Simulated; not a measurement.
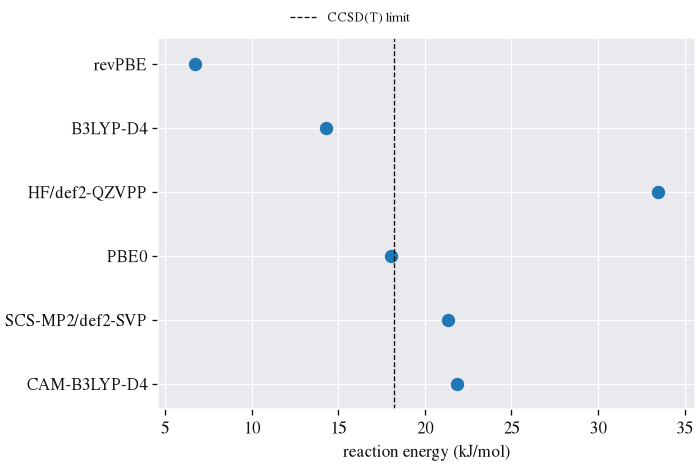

Electronic reaction energy of CH₅BrOSi (OC[SiH2]Br) + InHF₂ ([F][InH][F]) → CH₃F₂InO (O[CH2][In]([F])[F]) + SiH₃Br ([SiH3]Br) (SMILES in brackets) at several levels (functionals in def2-TZVPP unless a basis is named), isolated molecules at PBE0-D4 triple-zeta geometries, minima by their frequencies, no zero-point or thermal terms. The line is frozen-core CCSD(T) at the basis limit (MP2 extrapolated from triple and quadruple zeta, plus CCSD(T) less MP2 in a smaller set). No dispersion term is added to revPBE and PBE0. The distance of SCS-MP2/def2-SVP to the limit includes basis error. Core potentials past Kr.

Question: Which level comes closest to the line (CCSD(T) limit), and which misses most?

Answer: Closest PBE0 (18.1 kJ/mol), against 18.2 kJ/mol; farthest HF/def2-QZVPP (33.5 kJ/mol).

Question: What do zero-point energy and temperature add?

Answer: Zero-point change 3.1 kJ/mol; at 298.15 K and 1 bar the CCSD(T) limit plus thermal terms gives an enthalpy of reaction of 22.2 and a free energy of 20.8 kJ/mol (harmonic PBE0-D4 modes, ideal gas).

Known limits of this run: no scalar relativity up to krypton; outer-core shells are correlated without core-valence functions, which makes the correlated values less sure; spin-orbit coupling is left out, and with In it can shift these values; one conformer of each flexible molecule.
